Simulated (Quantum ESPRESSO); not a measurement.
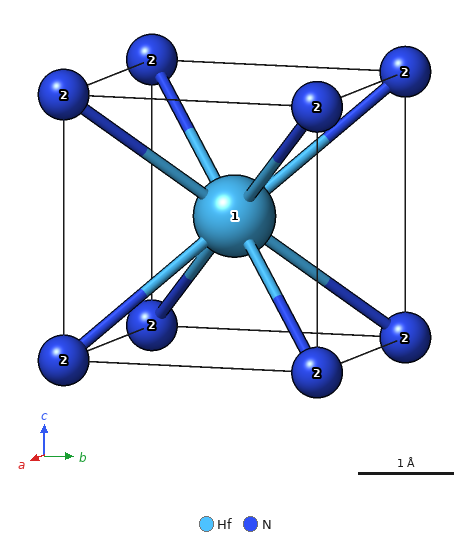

Figure 1. The structure (ball-and-stick view of the cell of the calculation, seen slightly off an axis; atoms are numbered from 1 in the order of the input). An atom can appear more than once, as a periodic image.

# Single-point calculation, with input and output: HfN

System: HfN (Pm-3m, 2 atoms in the cell).
Method: Kohn-Sham DFT of a periodic cell, PBE, SSSP 1.3 efficiency PBE, no spin polarisation (Quantum ESPRESSO 7.5).

The structure was built on a prototype by a generator; it need not be a known phase. The run did not end well.

## Input file
```
&CONTROL
  calculation = 'scf'
  prefix = 'pwscf'
  outdir = './tmp'
  pseudo_dir = './pseudo'
  tprnfor = .true.
  tstress = .true.
  disk_io = 'nowf'
/
&SYSTEM
  ibrav = 0
  nat = 2
  ntyp = 2
  ecutwfc = 60
  ecutrho = 480
  nbnd = 15
  occupations = 'smearing'
  smearing = 'mp'
  degauss = 0.00367493
/
&ELECTRONS
  conv_thr = 4d-10
  electron_maxstep = 120
  mixing_beta = 0.5
/
ATOMIC_SPECIES
Hf   178.4900 Hf-sp.oncvpsp.upf
N     14.0070 N.pbe-n-radius_5.UPF
CELL_PARAMETERS angstrom
   2.8250300000    0.0000000000    0.0000000000
   0.0000000000    2.8250300000    0.0000000000
   0.0000000000    0.0000000000    2.8250300000
ATOMIC_POSITIONS crystal
Hf     0.5000000000    0.5000000000    0.5000000000
N      0.0000000000    0.0000000000    0.0000000000
K_POINTS automatic
1 1 1 0 0 0
```

Run on 1 thread of Arm Neoverse V2, 24 GiB of memory available, shared host.

Command:
```bash
OMP_NUM_THREADS=1 pw.x -in pw.in > pw.out
```

## What the program printed
```
This program is part of the open-source Quantum ESPRESSO suite
     for quantum simulation of materials; please cite
         "P. Giannozzi et al., J. Phys.:Condens. Matter 21 395502 (2009);
         "P. Giannozzi et al., J. Phys.:Condens. Matter 29 465901 (2017);
         "P. Giannozzi et al., J. Chem. Phys. 152 154105 (2020);
          URL
     in publications or presentations arising from this work. More details at

     Message from routine setup:
     using ibrav=0 with symmetry is DISCOURAGED, use correct ibrav instead

     G-vector sticks info
     --------------------
     sticks:   dense  smooth     PW     G-vecs:    dense   smooth      PW
     Sum        1093     553    137                27081     9627    1213

     Using Slab Decomposition

     bravais-lattice index     =            0
     lattice parameter (alat)  =       5.3385  a.u.
     unit-cell volume          =     152.1478 (a.u.)^3
     number of atoms/cell      =            2
     number of atomic types    =            2
     number of electrons       =        17.00
     number of Kohn-Sham states=           15
     kinetic-energy cutoff     =      60.0000  Ry
     charge density cutoff     =     480.0000  Ry
     scf convergence threshold =      4.0E-10
     mixing beta               =       0.5000
     number of iterations used =            8  plain     mixing
     Exchange-correlation= PBE
                           (   1   4   3   4   0   0   0)

     celldm(1)=   5.338533  celldm(2)=   0.000000  celldm(3)=   0.000000
     celldm(4)=   0.000000  celldm(5)=   0.000000  celldm(6)=   0.000000

     crystal axes: (cart. coord. in units of alat)
               a(1) = (   1.000000   0.000000   0.000000 )
               a(2) = (   0.000000   1.000000   0.000000 )
               a(3) = (   0.000000   0.000000   1.000000 )

     reciprocal axes: (cart. coord. in units 2 pi/alat)
               b(1) = (  1.000000  0.000000  0.000000 )
               b(2) = (  0.000000  1.000000  0.000000 )
               b(3) = (  0.000000  0.000000  1.000000 )

     PseudoPot. # 1 for Hf read from file:
     Hf-sp.oncvpsp.upf
     Pseudo is Norm-conserving + core correction, Zval = 12.0
     Generated using ONCVPSP code by D. R. Hamann
     Using radial grid of 1656 points,  8 beta functions with:
                l(1) =   0
                l(2) =   0
                l(3) =   1
                l(4) =   1
                l(5) =   2
                l(6) =   2
                l(7) =   3
                l(8) =   3

     PseudoPot. # 2 for N  read from file:
     N.pbe-n-radius_5.UPF
     Pseudo is Ultrasoft + core correction, Zval =  5.0
     Generated using "atomic" code by A. Dal Corso  v.5.1
     Using radial grid of 1085 points,  4 beta functions with:
                l(1) =   0
                l(2) =   0
                l(3) =   1
                l(4) =   1
     Q(r) pseudized with 0 coefficients

     atomic species   valence    mass     pseudopotential
     Hf               12.00   178.49000     Hf( 1.00)
     N                 5.00    14.00700     N ( 1.00)

     48 Sym. Ops., with inversion, found

   Cartesian axes

     site n.     atom                  positions (alat units)
         1        Hf     tau(   1) = (   0.5000000   0.5000000   0.5000000  )
         2        N      tau(   2) = (   0.0000000   0.0000000   0.0000000  )

     number of k points=     1  Methfessel-Paxton smearing, width (Ry)=  0.0037
                       cart. coord. in units 2pi/alat
        k(    1) = (   0.0000000   0.0000000   0.0000000), wk =   2.0000000

     Dense  grid:    27081 G-vectors     FFT dimensions: (  40,  40,  40)

     Smooth grid:     9627 G-vectors     FFT dimensions: (  27,  27,  27)

     Initial potential from superposition of free atoms

     starting charge      16.9981, renormalised to      17.0000
     Starting wfcs are   14 randomized atomic wfcs +    1 random wfcs

     Self-consistent Calculation

     iteration #  1     ecut=    60.00 Ry     beta= 0.50
     Davidson diagonalization with overlap
     ethr =  1.00E-02,  avg # of iterations =  7.0

     total energy              =    -131.29406212 Ry
     estimated scf accuracy    <       1.74048433 Ry

     iteration #  2     ecut=    60.00 Ry     beta= 0.50
     Davidson diagonalization with overlap
     ethr =  1.00E-02,  avg # of iterations =  3.0

     total energy              =    -132.33310745 Ry
     estimated scf accuracy    <       3.33725574 Ry

     iteration #  3     ecut=    60.00 Ry     beta= 0.50
     Davidson diagonalization with overlap
     ethr =  1.00E-02,  avg # of iterations =  2.0

     total energy              =    -131.91423072 Ry
     estimated scf accuracy    <       1.18913062 Ry

     iteration #  4     ecut=    60.00 Ry     beta= 0.50
     Davidson diagonalization with overlap
     ethr =  6.99E-03,  avg # of iterations =  2.0

     total energy              =    -132.25834271 Ry
     estimated scf accuracy    <       1.79796049 Ry

     iteration #  5     ecut=    60.00 Ry     beta= 0.50
     Davidson diagonalization with overlap
     ethr =  6.99E-03,  avg # of iterations =  1.0

     total energy              =    -131.91557235 Ry
     estimated scf accuracy    <       1.19392642 Ry

     iteration #  6     ecut=    60.00 Ry     beta= 0.50
     Davidson diagonalization with overlap
     ethr =  6.99E-03,  avg # of iterations =  1.0

     total energy              =    -132.36442440 Ry
     estimated scf accuracy    <       1.04712996 Ry

     iteration #  7     ecut=    60.00 Ry     beta= 0.50
     Davidson diagonalization with overlap
     ethr =  6.16E-03,  avg # of iterations =  1.0

     total energy              =    -132.27419072 Ry
     estimated scf accuracy    <       0.81756372 Ry

     iteration #  8     ecut=    60.00 Ry     beta= 0.50
     Davidson diagonalization with overlap
     ethr =  4.81E-03,  avg # of iterations =  1.0

     total energy              =    -132.31927848 Ry
     estimated scf accuracy    <       0.61071991 Ry

     iteration #  9     ecut=    60.00 Ry     beta= 0.50
     Davidson diagonalization with overlap
     ethr =  3.59E-03,  avg # of iterations =  1.0

     total energy              =    -132.14798548 Ry
     estimated scf accuracy    <       0.69953580 Ry

     iteration # 10     ecut=    60.00 Ry     beta= 0.50
     Davidson diagonalization with overlap
     ethr =  3.59E-03,  avg # of iterations =  1.0

     total energy              =    -132.45948111 Ry
     estimated scf accuracy    <       1.25118292 Ry

[... 100 further cycles ...]
     iteration #111     ecut=    60.00 Ry     beta= 0.50
     Davidson diagonalization with overlap
     ethr =  9.65E-07,  avg # of iterations =  1.0

     total energy              =    -132.21751244 Ry
     estimated scf accuracy    <       0.01091760 Ry

     iteration #112     ecut=    60.00 Ry     beta= 0.50
     Davidson diagonalization with overlap
     ethr =  9.65E-07,  avg # of iterations =  1.0

     total energy              =    -132.21753836 Ry
     estimated scf accuracy    <       0.35831190 Ry

     iteration #113     ecut=    60.00 Ry     beta= 0.50
     Davidson diagonalization with overlap
     ethr =  9.65E-07,  avg # of iterations =  1.0

     total energy              =    -132.21670358 Ry
     estimated scf accuracy    <       0.03869129 Ry

     iteration #114     ecut=    60.00 Ry     beta= 0.50
     Davidson diagonalization with overlap
     ethr =  9.65E-07,  avg # of iterations =  2.0

     total energy              =    -132.21937826 Ry
     estimated scf accuracy    <       0.80206776 Ry

     iteration #115     ecut=    60.00 Ry     beta= 0.50
     Davidson diagonalization with overlap
     ethr =  9.65E-07,  avg # of iterations =  1.0

     total energy              =    -132.22160992 Ry
     estimated scf accuracy    <       0.47330746 Ry

     iteration #116     ecut=    60.00 Ry     beta= 0.50
     Davidson diagonalization with overlap
     ethr =  9.65E-07,  avg # of iterations =  1.0

     total energy              =    -132.22780710 Ry
     estimated scf accuracy    <       1.05518551 Ry

     iteration #117     ecut=    60.00 Ry     beta= 0.50
     Davidson diagonalization with overlap
     ethr =  9.65E-07,  avg # of iterations =  2.0

     total energy              =    -132.21901871 Ry
     estimated scf accuracy    <       1.25195996 Ry

     iteration #118     ecut=    60.00 Ry     beta= 0.50
     Davidson diagonalization with overlap
     ethr =  9.65E-07,  avg # of iterations =  2.0

     total energy              =    -132.21827890 Ry
     estimated scf accuracy    <       0.49828295 Ry

     iteration #119     ecut=    60.00 Ry     beta= 0.50
     Davidson diagonalization with overlap
     ethr =  9.65E-07,  avg # of iterations =  1.0

     total energy              =    -132.21937908 Ry
     estimated scf accuracy    <       0.17783962 Ry

     iteration #120     ecut=    60.00 Ry     beta= 0.50
     Davidson diagonalization with overlap
     ethr =  9.65E-07,  avg # of iterations =  1.0

     total energy              =    -132.21278738 Ry
     estimated scf accuracy    <       0.50981625 Ry

     End of self-consistent calculation

     convergence NOT achieved after 120 iterations: stopping

=------------------------------------------------------------------------------=
   JOB DONE.
=------------------------------------------------------------------------------=
```

## What the run reported

| quantity | value |
| --- | --- |
| outcome | not converged |
| space group (tolerance 0.01 Å) | Pm-3m (221) |
| wall time | 9.8 s |
| peak memory | 0.07 GiB |

The run did not converge. Its last values are not results. Points of doubt noted for this run: coarse mesh.
